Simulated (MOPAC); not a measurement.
**Run report: CH5AlFNS, property calculation**

CH5AlFNS, computed with AM1, closed shell (MOPAC 23.2.5).

The geometry was optimised with AM1.

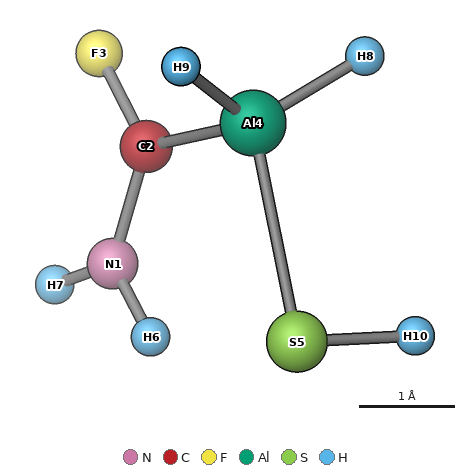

**Figure 1.** The structure (ball-and-stick view, seen at a tilt; atoms are numbered from 1 in the order of the input). Sticks mark near contacts.

Input file (mol.mop)
```
AM1 DISP DENSITY 1SCF ENPART THREADS=1 AUX(PRECISION=6)
job CH5AlFNS

N 0.000000 1 0.000000 1 0.000000 1
C 1.329243 1 0.000000 1 0.000000 1
F 1.905346 1 1.209972 1 0.000000 1
Al 2.226296 1 -1.589262 1 -0.037677 1
S 0.327221 1 -3.012031 1 -0.292485 1
H -0.466171 1 -0.911602 1 -0.041952 1
H -0.564089 1 0.821575 1 0.019969 1
H 3.077498 1 -1.619891 1 -1.202663 1
H 2.853926 1 -1.777704 1 1.248757 1
H 0.602858 1 -3.325618 1 -1.545938 1
```

Run on 1 thread of Arm Neoverse N1, 98 GiB of memory available, shared host.

Launched with:
```bash
mopac mol.mop
```

Log
```
MOPAC v23.2.5
AM1 CALCULATION RESULTS

 *  AM1        - The AM1 Hamiltonian to be used
 *  1SCF       - DO 1 SCF AND THEN STOP
 *  THREADS=1  - MULTI-THREADING NOT USED
 *  AUX        - OUTPUT AUXILIARY INFORMATION
 *  ENPART     - ENERGY TO BE PARTITIONED INTO COMPONENTS
 *  DENSITY    - FINAL DENSITY MATRIX TO BE PRINTED
 *  DISP       - PRINT DISPERSION AND HYDROGEN BOND ENERGIES
AM1 DISP DENSITY 1SCF ENPART THREADS=1 AUX(PRECISION=6)
 job CH5AlFNS

   ATOM   CHEMICAL          X               Y               Z
  NUMBER   SYMBOL      (ANGSTROMS)     (ANGSTROMS)     (ANGSTROMS)

     1       N          0.00000000  *   0.00000000  *   0.00000000  *
     2       C          1.32924300  *   0.00000000  *   0.00000000  *
     3       F          1.90534600  *   1.20997200  *   0.00000000  *
     4      Al          2.22629600  *  -1.58926200  *  -0.03767700  *
     5       S          0.32722100  *  -3.01203100  *  -0.29248500  *
     6       H         -0.46617100  *  -0.91160200  *  -0.04195200  *
     7       H         -0.56408900  *   0.82157500  *   0.01996900  *
     8       H          3.07749800  *  -1.61989100  *  -1.20266300  *
     9       H          2.85392600  *  -1.77770400  *   1.24875700  *
    10       H          0.60285800  *  -3.32561800  *  -1.54593800  *

          CARTESIAN COORDINATES

    NO.       ATOM           X           Y           Z

     1         N          0.0000      0.0000      0.0000
     2         C          1.3292      0.0000      0.0000
     3         F          1.9053      1.2100      0.0000
     4        Al          2.2263     -1.5893     -0.0377
     5         S          0.3272     -3.0120     -0.2925
     6         H         -0.4662     -0.9116     -0.0420
     7         H         -0.5641      0.8216      0.0200
     8         H          3.0775     -1.6199     -1.2027
     9         H          2.8539     -1.7777      1.2488
    10         H          0.6029     -3.3256     -1.5459

           Empirical Formula: C H5 N F Al S  =    10 atoms

      MOLECULAR POINT GROUP   :   C1

      RHF CALCULATION, NO. OF DOUBLY OCCUPIED LEVELS = 15

 -------------------------------------------------------------------------------
 AM1 DISP DENSITY 1SCF ENPART THREADS=1 AUX(PRECISION=6)
 job CH5AlFNS

     1SCF WAS SPECIFIED, SO BFGS WAS NOT USED
     SCF FIELD WAS ACHIEVED

                              AM1 CALCULATION

          FINAL HEAT OF FORMATION =        -61.01805 KCAL/MOL =    -255.29952 KJ/MOL

          TOTAL ENERGY            =     -26151.77302 KCAL/MOL = ELECTRONIC ENERGY + CORE-CORE REPULSION
          ENERGY OF ATOMS         =      26090.75497 KCAL/MOL
                              SUM =        -61.01805 KCAL/MOL
          DISPERSION ENERGY       =          0.00000 KCAL/MOL
                              SUM =        -61.01805 KCAL/MOL = FINAL HEAT OF FORMATION

          TOTAL ENERGY            =      -1134.04821 EV
          ELECTRONIC ENERGY       =      -3165.07154 EV
          CORE-CORE REPULSION     =       2031.02333 EV
          COSMO AREA              =        134.76 SQUARE ANGSTROMS
          COSMO VOLUME            =        127.65 CUBIC ANGSTROMS

          IONIZATION POTENTIAL    =          9.058237 EV
          HOMO LUMO ENERGIES (EV) =         -9.058 -1.154
          NO. OF FILLED LEVELS    =         15
          MOLECULAR WEIGHT        =        109.0971         POINT GROUP:  C1

          MOLECULAR DIMENSIONS (Angstroms)

            Atom       Atom       Distance
            H    10    F     3     4.96568
            H     7    H     9     4.33011
            H     6    H     8     2.47904

          SCF CALCULATIONS        =          1

          WALL-CLOCK TIME         =      0.016 SECONDS
          COMPUTATION TIME        =      0.013 SECONDS

   ATOM   CHEMICAL          X               Y               Z
  NUMBER   SYMBOL      (ANGSTROMS)     (ANGSTROMS)     (ANGSTROMS)

     1       N          0.00000000  *   0.00000000  *   0.00000000  *
     2       C          1.32924300  *   0.00000000  *   0.00000000  *
     3       F          1.90534600  *   1.20997200  *   0.00000000  *
     4      Al          2.22629600  *  -1.58926200  *  -0.03767700  *
     5       S          0.32722100  *  -3.01203100  *  -0.29248500  *
     6       H         -0.46617100  *  -0.91160200  *  -0.04195200  *
     7       H         -0.56408900  *   0.82157500  *   0.01996900  *
     8       H          3.07749800  *  -1.61989100  *  -1.20266300  *
     9       H          2.85392600  *  -1.77770400  *   1.24875700  *
    10       H          0.60285800  *  -3.32561800  *  -1.54593800  *

                             CARTESIAN COORDINATES

   1    N        0.000000000     0.000000000     0.000000000
   2    C        1.329243000     0.000000000     0.000000000
   3    F        1.905346000     1.209972000     0.000000000
   4   Al        2.226296000    -1.589262000    -0.037677000
   5    S        0.327221000    -3.012031000    -0.292485000
   6    H       -0.466171000    -0.911602000    -0.041952000
   7    H       -0.564089000     0.821575000     0.019969000
   8    H        3.077498000    -1.619891000    -1.202663000
   9    H        2.853926000    -1.777704000     1.248757000
  10    H        0.602858000    -3.325618000    -1.545938000

           Empirical Formula: C H5 N F Al S  =    10 atoms

      MOLECULAR POINT GROUP   :   C1

                  EIGENVALUES
 -51.90869 -38.11937 -25.74818 -20.90790 -19.86122 -18.19048 -17.97072 -16.98679
 -15.32676 -13.91579 -12.92370 -12.50043 -10.94061 -10.50843  -9.05824  -1.15406
  -0.19040   0.28504   1.32515   2.03453   2.28890   2.65620   3.00604   4.10239
   4.48561

              NET ATOMIC CHARGES AND DIPOLE CONTRIBUTIONS

  ATOM NO.   TYPE          CHARGE      No. of ELECS.   s-Pop       p-Pop
    1          N          -0.307751        5.3078     1.48014     3.82761
    2          C           0.274637        3.7254     1.36191     2.36345
    3          F          -0.079405        7.0794     1.91229     5.16711
    4         Al          -0.161234        3.1612     1.00479     2.15645
    5          S          -0.351402        6.3514     1.91047     4.44094
    6          H           0.315914        0.6841     0.68409
    7          H           0.228584        0.7714     0.77142
    8          H          -0.008020        1.0080     1.00802
    9          H           0.006302        0.9937     0.99370
   10          H           0.082377        0.9176     0.91762
 DIPOLE           X         Y         Z       TOTAL
 POINT-CHG.    -2.370     4.065    -0.046     4.705
 HYBRID        -0.922     1.299    -0.978     1.869
 SUM           -3.292     5.364    -1.024     6.376

                     DENSITY MATRIX IS

               S  N  1   PX  N  1   PY  N  1   PZ  N  1    S  C  2   PX  C  2
 ------------------------------------------------------------------------------
  S  N    1   1.480138
 PX  N    1  -0.044710   1.096147
 PY  N    1  -0.027693   0.032690   1.189764
 PZ  N    1   0.002120  -0.002215  -0.013953   1.541702
  S  C    2   0.186907   0.420147   0.026645   0.002718   1.361915
 PX  C    2  -0.469175  -0.678739  -0.031501   0.001564   0.138199   0.838845
 PY  C    2   0.068290   0.079739   0.160893  -0.007842  -0.238093  -0.155265
 PZ  C    2   0.004227   0.000482  -0.018068   0.791331  -0.005983  -0.003849
  S  F    3   0.001896  -0.001245  -0.031384   0.001009   0.102481   0.114808
 PX  F    3   0.116239   0.123407   0.036028  -0.001977  -0.231353   0.036066
 PY  F    3  -0.014456   0.025838   0.029635   0.000096  -0.335795  -0.327931
 PZ  F    3  -0.001683  -0.000040   0.006282  -0.243891   0.003826   0.002499
  S Al    4  -0.022998  -0.016914  -0.000286  -0.003078   0.265914   0.144640
 PX Al    4   0.027252   0.012546   0.033153   0.001388  -0.274631  -0.065351
 PY Al    4  -0.041671  -0.047005  -0.002211   0.003211   0.495473   0.260389
 PZ Al    4  -0.000851  -0.001236   0.000861  -0.043499   0.009864   0.005016
  S  S    5  -0.029301   0.011907   0.030542   0.002435  -0.008475  -0.014211
 PX  S    5   0.022610  -0.027978  -0.021152   0.010109  -0.019632   0.002875
 PY  S    5  -0.101060   0.035700   0.067329   0.008175  -0.071094  -0.094717
 PZ  S    5   0.020101  -0.012961  -0.025000   0.003385   0.009886   0.014293
  S  H    6   0.492273  -0.349369  -0.679850  -0.026491  -0.047374   0.063045
  S  H    7   0.484072  -0.447212   0.678426   0.015157   0.035733   0.142376
  S  H    8   0.030890   0.022902  -0.003533   0.088604  -0.039570  -0.006449
  S  H    9   0.018542   0.021691   0.008667  -0.098508  -0.041034  -0.012795
  S  H   10   0.016659  -0.011941  -0.025586  -0.002026   0.010798   0.010943

              PY  C  2   PZ  C  2    S  F  3   PX  F  3   PY  F  3   PZ  F  3
 ------------------------------------------------------------------------------
 PY  C    2   0.904502
 PZ  C    2   0.005078   0.620101
  S  F    3   0.292119   0.000809   1.912291
 PX  F    3  -0.363889  -0.001118   0.103806   1.833810
 PY  F    3  -0.651654  -0.007521   0.211178  -0.255862   1.463402
 PZ  F    3  -0.001114   0.422270  -0.000665   0.000947   0.003808   1.869902
  S Al    4  -0.232116  -0.001995   0.009853  -0.003469   0.055284  -0.001355
 PX Al    4   0.231126   0.004741  -0.007858   0.014534  -0.063397   0.000463
 PY Al    4  -0.339398  -0.010595   0.033298   0.033456   0.069812   0.000944
 PZ Al    4  -0.008355   0.182189   0.001212   0.001156  -0.000291  -0.025736
  S  S    5   0.014638  -0.002823   0.001921   0.008514  -0.007814   0.001085
 PX  S    5  -0.011866  -0.012872   0.020594  -0.000783  -0.052057   0.006386
 PY  S    5   0.052176   0.001273   0.009605   0.016468  -0.046189   0.001849
 PZ  S    5  -0.014682  -0.006260   0.002637  -0.004398  -0.001302   0.000394
  S  H    6  -0.045872  -0.004513   0.020238  -0.090135  -0.074687   0.002760
  S  H    7  -0.025887  -0.000159  -0.011035  -0.035847   0.077175  -0.000135
  S  H    8   0.032168  -0.084893  -0.003876  -0.007806   0.002568   0.045369
  S  H    9   0.029205   0.098759  -0.000395  -0.006318  -0.004649  -0.051075
  S  H   10  -0.013156   0.012429   0.001268  -0.004114   0.001863  -0.003097

               S Al  4   PX Al  4   PY Al  4   PZ Al  4    S  S  5   PX  S  5
 ------------------------------------------------------------------------------
  S Al    4   1.004786
 PX Al    4   0.139978   0.713846
 PY Al    4  -0.074064   0.027483   0.510886
 PZ Al    4   0.007452  -0.006721  -0.020559   0.931716
  S  S    5   0.078820  -0.129017  -0.101014  -0.009633   1.910467
 PX  S    5   0.337022  -0.478010  -0.502873  -0.077834  -0.158997   1.486703
 PY  S    5   0.252618  -0.404615  -0.161774  -0.059832  -0.027919  -0.228951
 PZ  S    5   0.041121  -0.047313  -0.072611   0.066297   0.206259   0.142393
  S  H    6   0.019461  -0.045206   0.007956   0.001479   0.046120  -0.098192
  S  H    7   0.041787  -0.058703   0.078028   0.001022   0.012337  -0.003038
  S  H    8   0.565768   0.469916  -0.023479  -0.654626   0.006209  -0.061509
  S  H    9   0.563330   0.346996  -0.109474   0.718385  -0.021462  -0.059839
  S  H   10   0.021830  -0.022041  -0.034994  -0.011317   0.252866   0.203457

              PY  S  5   PZ  S  5    S  H  6    S  H  7    S  H  8    S  H  9
 ------------------------------------------------------------------------------
 PY  S    5   1.730719
 PZ  S    5  -0.198098   1.223513
  S  H    6   0.169057  -0.013521   0.684086
  S  H    7   0.057685  -0.010050  -0.085809   0.771416
  S  H    8  -0.026511   0.005513   0.001910  -0.026525   1.008020
  S  H    9   0.011471  -0.023445   0.007749  -0.018618  -0.037434   0.993698
  S  H   10  -0.219659  -0.911990  -0.000599  -0.008225  -0.044044   0.043647

               S  H 10
 ------------------
  S  H   10   0.917623

          ATOMIC ORBITAL ELECTRON POPULATIONS

     Atom    s        px        py        pz
    1  N   1.48014   1.09615   1.18976   1.54170
    2  C   1.36191   0.83885   0.90450   0.62010
    3  F   1.91229   1.83381   1.46340   1.86990
    4 Al   1.00479   0.71385   0.51089   0.93172
    5  S   1.91047   1.48670   1.73072   1.22351
    6  H   0.68409
    7  H   0.77142
    8  H   1.00802
    9  H   0.99370
   10  H   0.91762

            For more detail of energy partitioning, add keyword 'LARGE'

                    Total contribution from hydrogen bonds:         0.000 disp.:    0.000 Tot:     0.000 kcal/mol

***  SUMMARY OF ENERGY PARTITION  ***
 ---------------------------------------
     ONE-CENTER TERMS

 ELECTRON-NUCLEAR  (ONE-ELECTRON)        -1730.5038 EV
 ELECTRON-ELECTRON (TWO-ELECTRON)          704.6670 EV

 TOTAL OF ONE-CENTER TERMS               -1025.8368 EV
 ---------------------------------------
     TWO-CENTER TERMS

 RESONANCE ENERGY                         -103.4907 EV
 EXCHANGE ENERGY                           -45.2758 EV

 EXCHANGE + RESONANCE ENERGY:             -148.7666 EV

 ELECTRON-ELECTRON REPULSION              1915.9458 EV
 ELECTRON-NUCLEAR ATTRACTION             -3906.4140 EV
 NUCLEAR-NUCLEAR REPULSION                2031.0233 EV

 TOTAL ELECTROSTATIC INTERACTION            40.5552 EV

 GRAND TOTAL OF TWO-CENTER TERMS          -108.2114 EV
 ---------------------------------------
 ETOT (EONE + ETWO)                      -1134.0482 EV

 *                    *
 * JOB ENDED NORMALLY *
 *                    *

 TOTAL JOB TIME:             0.02 SECONDS

 == MOPAC DONE ==
```

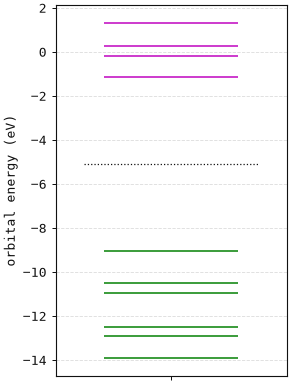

**Figure 2.** Orbital energies near the frontier; the dotted line parts filled from empty levels, and levels within 0.02 eV of each other stand side by side. Highest filled −9.06 eV, lowest empty −1.15 eV, 7.91 eV apart.

Summary

```csv
quantity,value
outcome,converged
total energy,−41.675503 hartree
dispersion energy,0.000000 hartree
heat of formation,−61.02 kcal/mol
basis functions,25
HOMO,−9.06 eV
LUMO,−1.15 eV
dipole moment,6.38 D
peak memory,0.072 GiB
```

Remarks

MOPAC's energies along a path are heats of formation.
